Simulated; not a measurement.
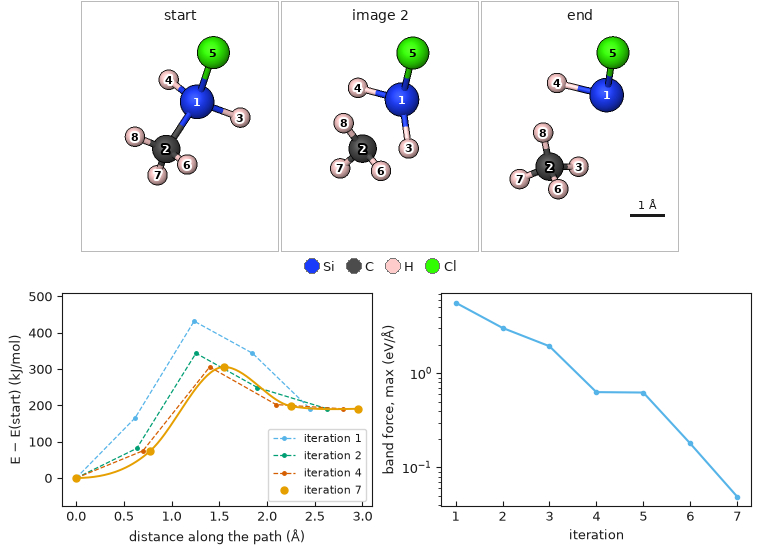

A nudged-elastic-band calculation for CH₅ClSi. Images are numbered from 0 (start) to 4 (end). The plot follows the band through its iterations. Style: ball-and-stick. Shown from a free direction.

The calculation used RKS PBE0-D4/def2-SVPD. Settings: 3 movable images; climbing image.

Question: Did the band converge, and can the barrier be trusted?

Answer: The run is converged, with reservations. The band converged in 7 iterations. The largest component of the band force went from 5.6 to 0.049 eV/Å. The climbing image converged on the top of the path. Its curvatures weren't checked. The largest force component is 0.35 eV/Å at the start and 0.42 eV/Å at the end; unless such forces sit on atoms held in place, that end is no minimum, and the barrier measured from it can be far off. The first iteration put the highest image at 432.0 kJ/mol. The energy climbs by 305.8 kJ/mol to image 2 and then falls by 115.0 kJ/mol, so the end point sits at +190.8 kJ/mol.

Timing: the run behind this (8 atoms in its input) took 1.9 min on 2 threads of Arm Neoverse V1. Command: `dft run in.yaml --threads 2 --pin off --events-out ev --progress --plain --max-ram 4352MiB`. The host was shared with other jobs. The program was a development build.
